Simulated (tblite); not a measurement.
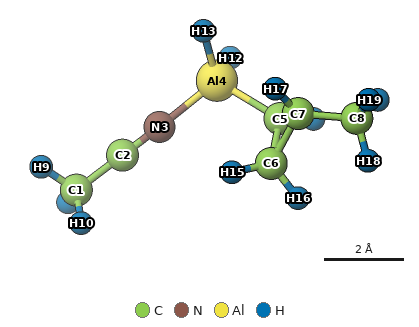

The structure as given in the input (ball-and-stick view, seen at a tilt; atoms are numbered from 1 in the order of the input). Sticks mark near contacts.

## Geometry relaxation of C₆H₁₂AlN (part 1 of 4)

The run: geometry relaxation of C₆H₁₂AlN. Method and program: GFN2-xTB geometry optimisation, gas phase (tblite 0.8.0).

It belongs to a series of runs on one base structure; here: B replaced by Al.

The input
```
{"job": {"kind": "relax", "xc": "GFN2-xTB", "basis": "xTB"}, "charge": 0, "multiplicity": 1}
C     -4.260700    -0.729400    -0.039700
C     -3.005900     0.015100    -0.195900
N     -1.992700     0.610300    -0.305100
Al    -0.422000     1.606700    -0.493000
C      1.086300     0.401200    -0.870500
C      1.012300    -0.975900    -0.306900
C      2.049900     0.002300     0.216600
C      3.464500    -0.269600    -0.226300
H     -4.844000    -0.242200     0.782600
H     -4.060700    -1.755800     0.256500
H     -4.898500    -0.639400    -0.968400
H     -0.529800     2.637000    -1.714700
H     -0.158000     2.485200     0.833000
H      1.601500     0.592700    -1.837100
H      0.211800    -1.273500     0.389700
H      1.416500    -1.787800    -0.957700
H      1.892400     0.379900     1.253100
H      3.536200    -1.308700    -0.616700
H      4.170700    -0.173700     0.616600
H      3.725000     0.436400    -1.048200
```

The first line tells a small driver script what to run in tblite; the rest is the geometry in Å.

Hardware: 1 CPU thread, shared host.

Run as:
```bash
OMP_NUM_THREADS=1 python <driver script> task.json out
```

Log
```
step      E/eV     max force
  0    -622.39590    3.897
  1    -622.55365    7.861
  2    -622.82699    1.688
  3    -622.91811    0.884
  4    -622.97105    0.507
  5    -623.00697    0.622
  6    -623.05130    0.541
  7    -623.07291    0.405
  8    -623.09052    0.379
  9    -623.10696    0.293
 10    -623.12109    0.298
 11    -623.13341    0.324
 12    -623.14526    0.296
 13    -623.15778    0.281
 14    -623.16984    0.214
 15    -623.17780    0.151
 16    -623.18180    0.138
 17    -623.18430    0.118
 18    -623.18648    0.094
 19    -623.18823    0.085
 20    -623.18949    0.077
 21    -623.19052    0.089
 22    -623.19156    0.087
 23    -623.19260    0.069
 24    -623.19354    0.071
 25    -623.19430    0.062
 26    -623.19493    0.058
 27    -623.19552    0.055
 28    -623.19623    0.075
 29    -623.19720    0.086
 30    -623.19844    0.090
 31    -623.19977    0.086
 32    -623.20107    0.092
 33    -623.20260    0.106
 34    -623.20488    0.122
 35    -623.20802    0.158
 36    -623.21165    0.147
 37    -623.21566    0.164
 38    -623.21992    0.163
 39    -623.22560    0.211
 40    -623.23269    0.217
 41    -623.23895    0.177
 42    -623.23545    0.362
 43    -623.24481    0.146
 44    -623.24649    0.127
 45    -623.25176    0.096
 46    -623.25330    0.093
 47    -623.25599    0.092
 48    -623.25728    0.093
 49    -623.25864    0.085
 50    -623.25963    0.068
 51    -623.26070    0.066
 52    -623.26177    0.070
 53    -623.26289    0.069
 54    -623.26388    0.072
 55    -623.26478    0.074
 56    -623.26557    0.070
 57    -623.26635    0.075
 58    -623.26719    0.074
 59    -623.26826    0.055
 60    -623.26888    0.064
 61    -623.26961    0.069
 62    -623.27036    0.064
 63    -623.27128    0.065
 64    -623.27226    0.078
 65    -623.27325    0.084
 66    -623.27420    0.075
 67    -623.27519    0.067
 68    -623.27615    0.072
 69    -623.27690    0.060
 70    -623.27743    0.044
 71    -623.27789    0.058
 72    -623.27826    0.083
 73    -623.27897    0.070
 74    -623.27986    0.067
 75    -623.28041    0.058
 76    -623.28083    0.055
 77    -623.28122    0.047
 78    -623.28161    0.041
 79    -623.28182    0.031
 80    -623.28194    0.027
 81    -623.28203    0.026
 82    -623.28215    0.025
 83    -623.28233    0.036
 84    -623.28256    0.035
 85    -623.28278    0.032
 86    -623.28295    0.028
 87    -623.28307    0.025
 88    -623.28320    0.027
 89    -623.28335    0.026
 90    -623.28348    0.021
 91    -623.28360    0.023
 92    -623.28374    0.030
 93    -623.28392    0.036
 94    -623.28411    0.033
 95    -623.28424    0.024
 96    -623.28431    0.018
 97    -623.28437    0.019
 98    -623.28446    0.023
 99    -623.28460    0.040
100    -623.28481    0.050
101    -623.28511    0.047
102    -623.28552    0.051
103    -623.28605    0.050
104    -623.28667    0.064
105    -623.28720    0.169
106    -623.28723    0.315
107    -623.28796    0.044
108    -623.28825    0.083
109    -623.28862    0.098
110    -623.28895    0.058
111    -623.28936    0.069
112    -623.28997    0.134
113    -623.29068    0.138
114    -623.29116    0.057
115    -623.29153    0.038
116    -623.29175    0.104
117    -623.29199    0.065
118    -623.29234    0.034
119    -623.29262    0.048
120    -623.29310    0.062
121    -623.29365    0.064
122    -623.29434    0.055
123    -623.29497    0.057
124    -623.29546    0.047
125    -623.29580    0.045
126    -623.29602    0.037
127    -623.29615    0.026
128    -623.29623    0.021
129    -623.29629    0.017
130    -623.29636    0.017
131    -623.29641    0.016
132    -623.29646    0.014
133    -623.29650    0.014
134    -623.29654    0.020
135    -623.29657    0.019
136    -623.29660    0.011
137    -623.29663    0.012
138    -623.29666    0.024
139    -623.29670    0.028
140    -623.29673    0.024
141    -623.29675    0.013
142    -623.29678    0.011
143    -623.29681    0.018
144    -623.29685    0.021
145    -623.29688    0.019
146    -623.29694    0.019
147    -623.29702    0.022
148    -623.29714    0.026
149    -623.29724    0.026
150    -623.29731    0.020
151    -623.29735    0.017
152    -623.29741    0.022
153    -623.29748    0.031
154    -623.29757    0.028
155    -623.29766    0.026
156    -623.29778    0.035
157    -623.29794    0.050
158    -623.29818    0.060
159    -623.29846    0.042
160    -623.29873    0.042
161    -623.29895    0.047
162    -623.29914    0.044
163    -623.29930    0.050
164    -623.29944    0.025
165    -623.29954    0.016
166    -623.29960    0.020
167    -623.29965    0.018
168    -623.29968    0.013
169    -623.29970    0.008
```

Trajectory as extended XYZ (Å, eV, eV/Å), 40 of the 170 frames kept, from step=0 to step=169
```
20
Properties=species:S:1:pos:R:3:forces:R:3 step=0 energy=-622.39590
C    -4.2607   -0.7294   -0.0397    0.1180   1.5050  -0.1480
C    -3.0059    0.0151   -0.1959    1.2230   0.6800  -0.2030
N    -1.9927    0.6103   -0.3051   -3.3290  -1.9820   0.4170
Al   -0.4220    1.6067   -0.4930    1.6790   2.2370  -0.1260
C     1.0863    0.4012   -0.8705   -0.3790   0.7660  -0.1690
C     1.0123   -0.9759   -0.3069    1.0940  -1.0230  -0.1440
C     2.0499    0.0023    0.2166   -0.8250  -0.5400   0.3830
C     3.4645   -0.2696   -0.2263    0.4710  -0.0220  -0.1360
H    -4.8440   -0.2422    0.7826    0.4540  -0.2990  -0.5140
H    -4.0607   -1.7558    0.2565    0.0190  -0.0140  -0.2730
H    -4.8985   -0.6394   -0.9684    0.8870  -0.2750   0.8470
H    -0.5298    2.6370   -1.7147   -0.5030  -0.4020   0.1060
H    -0.1580    2.4852    0.8330   -0.5620  -0.5330  -0.0360
H     1.6015    0.5927   -1.8371   -0.3850  -0.6410   0.3400
H     0.2118   -1.2735    0.3897    0.2360   0.1690  -0.6000
H     1.4165   -1.7878   -0.9577   -0.4930   0.3650   0.7980
H     1.8924    0.3799    1.2531    0.2230  -0.2330  -0.8690
H     3.5362   -1.3087   -0.6167    0.1340   0.6940   0.1780
H     4.1707   -0.1737    0.6166   -0.2290   0.0680  -0.5220
H     3.7250    0.4364   -1.0482    0.1640  -0.5210   0.6700
20
Properties=species:S:1:pos:R:3:forces:R:3 step=4 energy=-622.97105
C    -4.2580   -0.7042   -0.0326    0.0030   0.3580  -0.0080
C    -3.0323    0.0036   -0.1974   -0.0450   0.0060   0.0460
N    -2.0460    0.5790   -0.2964    0.2340   0.2110  -0.0350
Al   -0.3337    1.7284   -0.4983    0.2130   0.2100  -0.0190
C     1.0665    0.4138   -0.8605    0.0420  -0.0300  -0.0380
C     1.0403   -0.9916   -0.3016    0.0430  -0.1750  -0.2620
C     2.0419   -0.0268    0.2112   -0.1290   0.0710   0.0850
C     3.4609   -0.2682   -0.2204    0.3470  -0.0250  -0.0580
H    -4.8272   -0.2443    0.7705   -0.0520   0.1090   0.1540
H    -4.0614   -1.7309    0.2307    0.1060  -0.3850   0.0010
H    -4.8542   -0.6517   -0.9392    0.0390  -0.0420  -0.1610
H    -0.5717    2.6225   -1.7193   -0.4070   0.1590  -0.2580
H    -0.1993    2.4587    0.8451   -0.3230   0.0380   0.3880
H     1.5812    0.5463   -1.8242   -0.1710  -0.3920   0.0180
H     0.2247   -1.2669    0.3491   -0.2090  -0.0710   0.0060
H     1.4016   -1.7963   -0.9308   -0.0620  -0.0890   0.1020
H     1.9019    0.3676    1.2144    0.0500  -0.0580  -0.0550
H     3.5503   -1.2799   -0.6119    0.1480  -0.0390  -0.0410
H     4.1673   -0.1660    0.5976    0.0270   0.0790   0.0710
H     3.7420    0.4177   -1.0180    0.1460   0.0630   0.0620
20
Properties=species:S:1:pos:R:3:forces:R:3 step=9 energy=-623.10696
C    -4.2459   -0.6848   -0.0255    0.0890  -0.0880   0.0030
C    -3.0141    0.0304   -0.1855    0.2080   0.1490  -0.0200
N    -2.0288    0.6115   -0.3009   -0.2000  -0.0370   0.0320
Al   -0.2878    1.8017   -0.5035   -0.2530  -0.0850   0.0210
C     1.0655    0.3997   -0.8664   -0.0130  -0.1140  -0.0080
C     1.0293   -1.0113   -0.3074   -0.0200   0.0970   0.1170
C     2.0496   -0.0465    0.1986    0.1170  -0.0610  -0.0600
C     3.4965   -0.2699   -0.2206   -0.1540   0.0180   0.0810
H    -4.8257   -0.2288    0.7860    0.1220  -0.0880  -0.1680
H    -4.0470   -1.7386    0.2140    0.0380   0.2910  -0.0010
H    -4.8264   -0.6543   -0.9535    0.1260   0.1020   0.1270
H    -0.6856    2.6561   -1.7669   -0.0860  -0.0360   0.2130
H    -0.2965    2.4594    0.9321   -0.1310  -0.0620  -0.1700
H     1.5478    0.4416   -1.8475    0.0100  -0.0650  -0.1080
H     0.1930   -1.2820    0.3306    0.0910   0.0020   0.0080
H     1.3878   -1.8314   -0.9187   -0.0850   0.0370  -0.0090
H     1.9130    0.3511    1.2039    0.0240  -0.0710  -0.1440
H     3.6027   -1.2805   -0.6191    0.1490   0.0970   0.0280
H     4.1791   -0.1483    0.6194   -0.0530  -0.0440  -0.0360
H     3.7883    0.4356   -1.0012    0.0210  -0.0410   0.0940
20
Properties=species:S:1:pos:R:3:forces:R:3 step=13 energy=-623.15778
C    -4.2087   -0.6695   -0.0313   -0.0390   0.1050   0.0140
C    -2.9910    0.0572   -0.1784   -0.1220  -0.0620  -0.0280
N    -2.0192    0.6509   -0.3013    0.1920   0.1310  -0.0030
Al   -0.3346    1.7830   -0.5036    0.1680  -0.0780  -0.0310
C     1.0625    0.3811   -0.8844   -0.0780   0.0910  -0.0110
C     1.0220   -1.0173   -0.2961   -0.0120  -0.0860  -0.1510
C     2.0585   -0.0630    0.1797   -0.1200   0.0760  -0.0460
C     3.5046   -0.2705   -0.2135    0.1210  -0.0280  -0.0510
H    -4.8029   -0.2354    0.7658   -0.0460   0.1630   0.1830
H    -4.0188   -1.7062    0.2172    0.1840  -0.2120   0.0060
H    -4.7917   -0.6265   -0.9466    0.0350   0.0390  -0.1910
H    -0.7628    2.6672   -1.7345   -0.0610  -0.0840   0.1490
H    -0.3760    2.4481    0.9319   -0.0750  -0.1240  -0.1580
H     1.5312    0.3795   -1.8823   -0.0980   0.0240   0.1460
H     0.1911   -1.2904    0.3435    0.0560   0.0490   0.1220
H     1.3589   -1.8352   -0.9176   -0.0210  -0.0930  -0.0430
H     1.9222    0.3332    1.1795   -0.0290   0.0820   0.0210
H     3.6634   -1.2679   -0.6185   -0.0220  -0.0670  -0.0340
H     4.1729   -0.1507    0.6345   -0.0250   0.0100   0.1080
H     3.8131    0.4431   -0.9762   -0.0080   0.0630  -0.0010
20
Properties=species:S:1:pos:R:3:forces:R:3 step=17 energy=-623.18430
C    -4.1958   -0.6565   -0.0295    0.0140  -0.0050   0.0030
C    -2.9798    0.0747   -0.1803    0.0320   0.0550   0.0250
N    -2.0095    0.6745   -0.2993   -0.0450  -0.0760  -0.0050
Al   -0.3353    1.7672   -0.5084   -0.0090   0.0010  -0.0060
C     1.0505    0.3746   -0.8907    0.0420  -0.0830   0.0050
C     1.0159   -1.0259   -0.3043    0.0220  -0.0110   0.0550
C     2.0559   -0.0661    0.1629    0.0490  -0.0430   0.0240
C     3.5145   -0.2720   -0.2128   -0.0420   0.0260   0.0030
H    -4.7910   -0.2180    0.7743    0.0540  -0.0050  -0.0390
H    -3.9791   -1.6999    0.2137    0.0100   0.1070  -0.0490
H    -4.7618   -0.6071   -0.9618    0.0350  -0.0270   0.0440
H    -0.8132    2.6581   -1.6946   -0.0270  -0.0180  -0.0470
H    -0.4286    2.4197    0.9079    0.0200  -0.0570   0.0600
H     1.5089    0.3544   -1.8851   -0.0090   0.0840  -0.0800
H     0.2044   -1.2865    0.3659    0.0350   0.0010   0.0420
H     1.3391   -1.8523   -0.9245   -0.0260  -0.0120  -0.0070
H     1.9210    0.3354    1.1633   -0.0430   0.0290  -0.0270
H     3.6901   -1.2672   -0.6224   -0.0730   0.0240  -0.0040
H     4.1618   -0.1517    0.6549   -0.0600  -0.0120   0.0020
H     3.8267    0.4553   -0.9614    0.0200   0.0230   0.0010
20
Properties=species:S:1:pos:R:3:forces:R:3 step=22 energy=-623.19156
C    -4.1877   -0.6468   -0.0300    0.0180   0.0270  -0.0120
C    -2.9759    0.0871   -0.1766   -0.0120  -0.0230  -0.0220
N    -1.9992    0.6723   -0.3017    0.0700   0.0230  -0.0080
Al   -0.3357    1.7593   -0.5106   -0.0050  -0.0130   0.0050
C     1.0507    0.3634   -0.8952   -0.0580   0.0590  -0.0270
C     1.0206   -1.0336   -0.2986   -0.0320   0.0130  -0.0350
C     2.0575   -0.0689    0.1590   -0.0600   0.0470  -0.0210
C     3.5114   -0.2676   -0.2125    0.0260   0.0000  -0.0050
H    -4.7802   -0.2112    0.7738   -0.0220  -0.0030   0.0080
H    -3.9606   -1.6854    0.2051    0.0160  -0.0310   0.0260
H    -4.7495   -0.6062   -0.9625   -0.0230   0.0190  -0.0110
H    -0.8338    2.6480   -1.6950    0.0070  -0.0240  -0.0170
H    -0.4360    2.3929    0.9164    0.0370  -0.0400   0.0330
H     1.4985    0.3645   -1.8977   -0.0040  -0.0420   0.0210
H     0.2174   -1.2862    0.3841   -0.0040  -0.0100   0.0080
H     1.3274   -1.8620   -0.9242    0.0250  -0.0170   0.0310
H     1.9104    0.3440    1.1519   -0.0050   0.0230   0.0250
H     3.6793   -1.2601   -0.6269   -0.0070  -0.0200  -0.0330
H     4.1466   -0.1562    0.6625    0.0290  -0.0200   0.0320
H     3.8337    0.4632   -0.9532    0.0040   0.0310   0.0030
20
Properties=species:S:1:pos:R:3:forces:R:3 step=26 energy=-623.19493
C    -4.1819   -0.6405   -0.0320   -0.0110  -0.0260   0.0030
C    -2.9692    0.0921   -0.1812    0.0090  -0.0090  -0.0090
N    -1.9859    0.6678   -0.3044   -0.0530  -0.0230   0.0040
Al   -0.3385    1.7568   -0.5092    0.0110   0.0070   0.0030
C     1.0409    0.3650   -0.9018    0.0290  -0.0410   0.0010
C     1.0176   -1.0310   -0.3004   -0.0080   0.0100   0.0260
C     2.0500   -0.0585    0.1533    0.0230  -0.0180   0.0220
C     3.5077   -0.2639   -0.2117   -0.0200   0.0100  -0.0080
H    -4.7787   -0.2100    0.7728    0.0260   0.0060  -0.0120
H    -3.9505   -1.6799    0.2054   -0.0010   0.0230   0.0000
H    -4.7497   -0.6028   -0.9622    0.0170   0.0160   0.0070
H    -0.8381    2.6356   -1.7030    0.0040  -0.0020   0.0290
H    -0.4239    2.3680    0.9314    0.0210  -0.0160  -0.0090
H     1.4934    0.3631   -1.9004   -0.0080  -0.0410  -0.0290
H     0.2239   -1.2880    0.3920   -0.0380   0.0200  -0.0150
H     1.3283   -1.8679   -0.9141    0.0270   0.0370   0.0080
H     1.9026    0.3536    1.1476   -0.0090   0.0270  -0.0050
H     3.6671   -1.2549   -0.6363    0.0000   0.0230  -0.0100
H     4.1427   -0.1653    0.6675   -0.0270  -0.0280  -0.0180
H     3.8370    0.4712   -0.9453    0.0090   0.0250   0.0130
20
Properties=species:S:1:pos:R:3:forces:R:3 step=30 energy=-623.19844
C    -4.1765   -0.6378   -0.0346   -0.0020   0.0240  -0.0030
C    -2.9648    0.0908   -0.1883   -0.0180  -0.0020   0.0320
N    -1.9806    0.6633   -0.3072    0.0670   0.0510  -0.0200
Al   -0.3362    1.7515   -0.5074    0.0380  -0.0690  -0.0080
C     1.0372    0.3577   -0.9118    0.0110   0.0230  -0.0170
C     1.0116   -1.0274   -0.2934    0.0550  -0.0330   0.0350
C     2.0447   -0.0515    0.1522   -0.0210   0.0370  -0.0300
C     3.5012   -0.2573   -0.2138    0.0100  -0.0080   0.0190
H    -4.7685   -0.2048    0.7697   -0.0170   0.0290   0.0440
H    -3.9379   -1.6714    0.2073   -0.0360  -0.0820  -0.0130
H    -4.7434   -0.5921   -0.9626   -0.0320  -0.0410  -0.0400
H    -0.8465    2.6229   -1.6973   -0.0070   0.0470   0.0200
H    -0.4074    2.3344    0.9435    0.0140   0.0190  -0.0020
H     1.4835    0.3391   -1.9136    0.0100  -0.0200   0.0100
H     0.2149   -1.2823    0.3962   -0.0190   0.0150  -0.0140
H     1.3380   -1.8628   -0.8996   -0.0220  -0.0270   0.0100
H     1.8924    0.3749    1.1408    0.0150   0.0230  -0.0390
H     3.6581   -1.2421   -0.6533   -0.0170   0.0290  -0.0470
H     4.1308   -0.1858    0.6708    0.0060  -0.0020   0.0150
H     3.8442    0.4914   -0.9298   -0.0350  -0.0140   0.0490
```

Run time: the GFN2-xTB geometry optimisation behind this (20 atoms in its input) took 2.3 s on one thread of Arm Neoverse N1, with a peak memory of 0.18 GiB. The machine was shared with other jobs, which can slow a run.
